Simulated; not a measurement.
**Run report: TlCl, single-point calculation**

System: TlCl (Pm-3m, 2 atoms in the cell).
Method: DFT PBEsol, spin-orbit coupling, plane waves, PAW.

The structure was built on a prototype by a generator; it need not be a known phase. It belongs to a series of runs on one base structure; here: bulk with spin-orbit coupling.

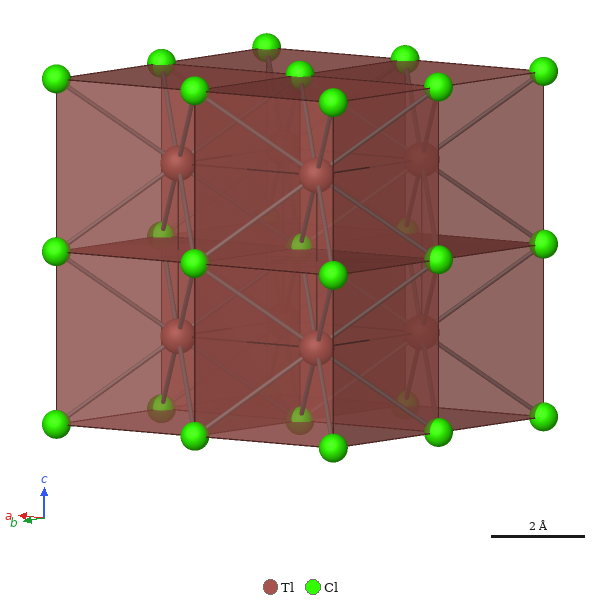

*The structure as given in the input (polyhedral view of the cell of the calculation, seen at an oblique angle; polyhedra are completed across the faces of the cell). An atom can appear more than once, as a periodic image.*

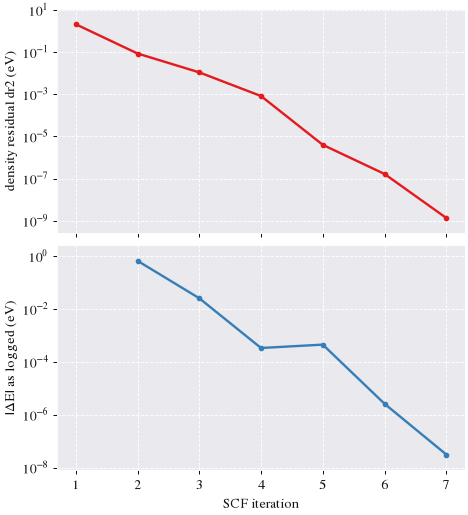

*Convergence of the self-consistent field: density residual dr2 and size of the energy change against the SCF iteration.*

The residual falls at every step.

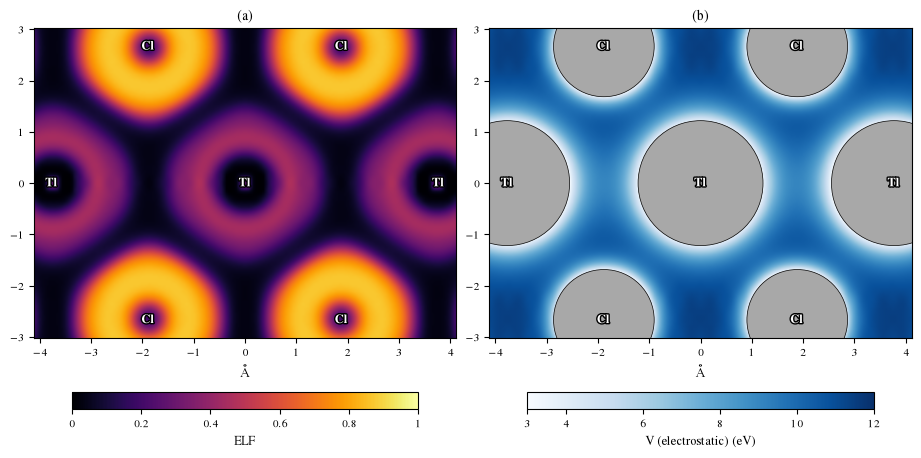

*(a) electron localisation function; (b) electrostatic potential energy of an electron on the (11̄0) plane of the conventional cell. Grey discs, where drawn, cover atomic cores.*

The section cuts through Tl and Cl sites. Outside the cores the potential energy rises away from the atoms and is highest about 1.9 Å from the nearest atoms; outside the discs it spans about 8 eV, and its zero is arbitrary. Core electrons are frozen (PAW), so the fields are smoothed inside the atomic spheres.

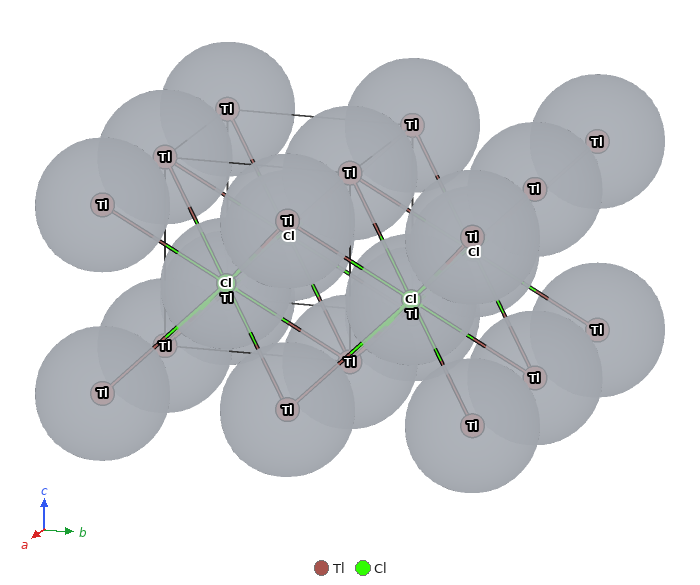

*Isosurface of the valence charge density (pseudo) at 0.2 e/Å³ (grey), seen slightly off an axis. Sticks mark near contacts. The outline is the cell set on symmetry axes.*

At this value the density breaks into separate islands; it holds about 85 % of the electrons treated as valence (semicore included). It is pinched off along the Tl–Cl (3.26 Å) contacts. On the grid the lowest density along these lines, outside the cores, is 0.11 e/Å³ (Tl–Cl, 3.26 Å).

These pictures come from the run below.

The input
```yaml
crystal:
  lattice:
    - [3.769304426, 0.0, 0.0]
    - [0.0, 3.769304426, 0.0]
    - [0.0, 0.0, 3.769304426]
  atoms:
    - { symbol: Tl, position: [0.0, 0.0, 0.0] }
    - { symbol: Cl, position: [0.5, 0.5, 0.5] }
basis:
  ecutwfc: 420
kpoints:
  mp_grid: { grid: [8, 8, 8] }
hamiltonian:
  xc: pbesol
scf:
  occupations: { method: gaussian, width: 0.02 }
output:
  forces: true
  stress: true
  eigenvalues: true
  write_density: true
  write_potential: true
  elf: true
  volumetric_format: npy
magnetization:
  noncollinear: true
  spin_orbit: true
```

Launched with:
```bash
dft run input.yaml --threads 4 --pin off --max-ram 10240MiB --backend cpu --events-out ev --progress --plain --runs-dir out
```

Log
```
Engine: dft, aarch64-unknown-linux-gnu
Pseudopotentials: kind: paw_fr
Pseudopotential: Tl, paw_fr, valence charge 13, recommended cutoff 420 eV (normal), Tl.paw#standard-fr
Pseudopotential: Cl, paw_fr, valence charge 7, recommended cutoff 420 eV (normal), Cl.paw#standard-fr
Functional definition: PBEsol
  exchange = pbesol_x
  correlation = pbesol_c
non-collinear run that drives no moment, with spin-orbit: no starting moment large enough to seed its density (crystal.atoms[].spin), no starting occupations that ask for one, no magnetisation constraint and no magnetic field, so the semilocal B_xc is pinned to zero
Crystal: 2 atoms, lattice volume = 53.553 Å³
Basis set: ecut = 420 eV, 1021 PW (Γ), exchange–correlation on 54×54×54 points (8 copies of the dense FFT grid, shifted against one another)
Bands: 28, of which v1, the nominal top of the filled ones, is band 20 counted from 1 (19 counted from 0)
Symmetry: 48 space group operations + 48 with time reversal
Magnetic group: BNS 221.93 (UNI 1595), of the structure as read, at distance tolerance 3.8e-5 Å
k-points: 35 of 512
Projection manifold: j_resolved (fully-relativistic pseudo-atomic orbitals)
Non-local potential: Tl, projectors of the file, l = 0: 2, l = 1: 4, l = 2: 4, l = 3: 2
Non-local potential: Cl, projectors of the file, l = 0: 2, l = 1: 4, l = 2: 4
PAW form: soft (Blöchl's): semilocal exchange-correlation on the pseudo side does not see the compensation charge
PAW frozen core: Tl, regenerated for the run's functional, and the local potential with it (the file was generated under x = pbe(κ = 0.804, μ = 0.2195149727645171), c = pbe(β = 0.06672455060314922))
PAW frozen core: Cl, regenerated for the run's functional, and the local potential with it (the file was generated under x = pbe(κ = 0.804, μ = 0.2195149727645171), c = pbe(β = 0.06672455060314922))
PAW one-centre angular grid: Tl, 590 points (default); XC on 64 Gauss nodes
PAW one-centre angular grid: Cl, 110 points (default); XC on 64 Gauss nodes
Initial density: superposition of atomic densities (chi_scale 0.1, normalization cell, long waves kept (reshape's long-wave potential 0.00 eV rms))
Initial wavefunctions: pseudopotential atomic-orbital guess
Functional: x = pbesol(κ = 0.804, μ = 0.12345679012345678), c = pbesol(β = 0.046)
SCF iter   1: F=—  HF=-12393.855918 eV  |F-HF|=—  |Δ(HF+E_count)|=         —  Δρ=4.57e-2  dr2=2.11e0  dr2_m=0.00e0 (ungated)  ethr=3.10e-3  |M|=0.00e0 ∫|m|=0.00e0 μB  |m|>n=0.0e0 m-floor=0.0e0 τ_xc=0.0e0  β_m=0.30  ⟨swp⟩=8.1  Hψ=2735  notcnv=0
preconditioner: auto → none  [insulator: Δε(μ)=0.273 eV  Ē_g=13.901 eV  σ=0.020 eV  W_gap=1.00  n_scr=6 (ndim 8)  ℏωp=22.7 eV  f_vac=0.000  D(μ)=0.00/eV (n_scr^D=0)  ε∞_Penn≈3.7]
SCF iter   2: F=—  HF=-12393.188729 eV  |F-HF|=—  |Δ(HF+E_count)|=   6.67e-1  Δρ=1.07e-2  dr2=8.64e-2  dr2_m=0.00e0 (ungated)  ethr=3.10e-3  |M|=0.00e0 ∫|m|=0.00e0 μB  |m|>n=0.0e0 m-floor=0.0e0 τ_xc=0.0e0  β_m=0.33  ⟨swp⟩=3.1  Hψ=1125  notcnv=0  defer=94
SCF iter   3: F=—  HF=-12393.163108 eV  |F-HF|=—  |Δ(HF+E_count)|=   2.56e-2  Δρ=4.97e-3  dr2=1.10e-2  dr2_m=0.00e0 (ungated)  ethr=4.32e-4  |M|=0.00e0 ∫|m|=0.00e0 μB  |m|>n=0.0e0 m-floor=0.0e0 τ_xc=0.0e0  β_m=0.47  ⟨swp⟩=2.7  Hψ=1004  notcnv=0  defer=96
SCF iter   4: F=—  HF=-12393.163444 eV  |F-HF|=—  |Δ(HF+E_count)|=   3.36e-4  Δρ=1.72e-3  dr2=8.30e-4  dr2_m=0.00e0 (ungated)  ethr=5.48e-5  |M|=0.00e0 ∫|m|=0.00e0 μB  |m|>n=0.0e0 m-floor=0.0e0 τ_xc=0.0e0  β_m=0.62  ⟨swp⟩=2.0  Hψ=846  notcnv=0  defer=96
SCF iter   5: F=—  HF=-12393.163894 eV  |F-HF|=—  |Δ(HF+E_count)|=   4.50e-4  Δρ=1.10e-4  dr2=4.02e-6  dr2_m=0.00e0 (ungated)  ethr=4.15e-6  |M|=0.00e0 ∫|m|=0.00e0 μB  |m|>n=0.0e0 m-floor=0.0e0 τ_xc=0.0e0  β_m=0.73  ⟨swp⟩=2.0  Hψ=786  notcnv=0  defer=96
SCF iter   6: F=—  HF=-12393.163891 eV  |F-HF|=—  |Δ(HF+E_count)|=   2.61e-6  Δρ=1.75e-5  dr2=1.67e-7  dr2_m=0.00e0 (ungated)  ethr=2.01e-8  |M|=0.00e0 ∫|m|=0.00e0 μB  |m|>n=0.0e0 m-floor=0.0e0 τ_xc=0.0e0  β_m=0.83  ⟨swp⟩=2.0  Hψ=791  notcnv=0  defer=96
SCF iter   7: F=-12393.163891 eV  HF=-12393.163891 eV  |F-HF|=4.82e-10  |Δ(HF+E_count)|=   3.14e-8  Δρ=1.56e-6  dr2=1.37e-9  dr2_m=0.00e0 (ungated)  ethr=5.00e-10  |M|=0.00e0 ∫|m|=0.00e0 μB  |m|>n=0.0e0 m-floor=0.0e0 τ_xc=0.0e0  ⟨swp⟩=13.1  Hψ=3343  notcnv=0
SCF 1 converged in 7 iterations: F = -12393.163891 eV  dr2 = 1.37e-9
  greatest PAW one-centre occupation: 0.965 electrons in one spin orbital (limit 2), on the Tl atom at site 0 (counted from 0), in its partial waves of l = 2
SCF converged after 7 iterations
Magnetization: |M| = 0.0000 μB,  M = (+0.0000, +0.0000, +0.0000) μB
Absolute magnetization: 0.0000 μB (∫|m|)
  site 0: m = (+0.0000, +0.0000, +0.0000) μB, |m| = 0.0000 μB  (R = 1.35 Å)
  site 1: m = (+0.0000, +0.0000, +0.0000) μB, |m| = 0.0000 μB  (R = 1.35 Å)
Free energy (F): -12393.163891 eV
Harris-Foulkes:  -12393.163891 eV  (|F-HF|=4.82e-10)
Internal energy: -12393.163891 eV  (E = F + TS)
E sigma→0 (E₀):  -12393.163891 eV
Fermi energy:    6.443104 eV
--- Per-component energies (eV) ---
  E_band       = -29.761341
  E_kinetic    = 492.233199
  E_local      = -1152.073649  (includes V_loc(G=0)·N_el)
  E_nonlocal   = 347.871051
  E_hartree    = 406.205549
  E_xc         = -335.013322
  E_vxc        = -263.814969  (∫ρ·V_xc dr)
  E_paw        = -10692.261556  (= ΣΔE_a)
  E_vpaw       = -266.388088  (= ΣTr[D̂ρ^β])
  E_aug_tail   = 0.000128  (compensation charges beyond the density's cutoff)
  E_ewald      = -1460.254435
  E_core_change = 0.129145  (= ΣΔE_core)
  E_smearing   = -0.000000  (= −TS)
  E_closure    = 0.000000  (closes the sum)
  Σ components = -12393.163891   (vs F -12393.163891, Δ=0.00e0)
--- Forces (eV/Å), atoms counted from 1 ---
  atom   1  Tl     0.00000000    -0.00000000     0.00000000
  atom   2  Cl    -0.00000000    -0.00000000    -0.00000000
  max |Σ_I F_I| component: 2.17e-29 eV/Å
--- Stress (GPa, compression-positive) ---
       -0.221704      -0.000000       0.000000
        0.000000      -0.221704       0.000000
        0.000000       0.000000      -0.221704
  P = ⅓ Tr σ = -0.2217 GPa (-2.217 kbar)
--- Band table (eV; the first three rows and the last of 35) ---
  k-point 0: bands = ["-8.3174", "-8.3174", "-5.3415", "-5.3415", "-5.3415", "-5.3415", "-3.2055", "-3.2055", "-3.2055", "-3.2055", "-3.0173", "-3.0173", "1.0773", "1.0773", "3.8534", "3.8534", "4.0627", "4.0627", "4.0627", "4.0627", "12.1587", "12.1587", "13.3009", "13.3009", "13.3009", "13.3009", "14.3445", "14.3445"]
  k-point 1: bands = ["-8.2759", "-8.2759", "-5.3422", "-5.3422", "-5.3356", "-5.3356", "-3.2061", "-3.2061", "-3.1956", "-3.1956", "-3.0287", "-3.0287", "0.8919", "0.8919", "3.9510", "3.9510", "4.1298", "4.1298", "4.1966", "4.1966", "11.4341", "11.4341", "13.0225", "13.0225", "13.3893", "13.3893", "14.0886", "14.0886"]
  k-point 2: bands = ["-8.1720", "-8.1720", "-5.3440", "-5.3440", "-5.3235", "-5.3235", "-3.2095", "-3.2095", "-3.1724", "-3.1724", "-3.0535", "-3.0535", "0.4865", "0.4865", "4.1578", "4.1578", "4.2975", "4.2975", "4.6149", "4.6149", "9.8793", "9.8793", "12.3872", "12.3872", "13.4976", "13.4976", "13.6385", "13.6385"]
  k-point 34: bands = ["-7.6569", "-7.6569", "-5.3224", "-5.3224", "-5.3224", "-5.3224", "-3.2999", "-3.2999", "-3.0592", "-3.0592", "-3.0592", "-3.0592", "3.4765", "3.4765", "3.5093", "3.5093", "3.5093", "3.5093", "3.7067", "3.7067", "7.0695", "7.0695", "8.3637", "8.3637", "8.3637", "8.3637", "18.7220", "18.7220"]
```

Key numbers

| quantity | value |
| --- | --- |
| outcome | converged |
| space group (tolerance 0.01 Å) | Pm-3m (221) |
| electrons treated | 20 |
| free energy | −12393.1639 eV |
| Fermi energy | 6.443 eV |
| gap on the k-point mesh | 1.25 eV |
| net moment of the cell | 0.00 μB |
| integrated absolute moment | 0.00 μB |
| pressure | −0.22 GPa |
| largest force (length of the vector) | under 0.001 eV/Å |
| hardware | 4 threads of Arm Neoverse V1, 24 GiB of memory available, shared host |
| wall time | 3.6 s (CPU time 13 s) |
| peak memory | 0.51 GiB |
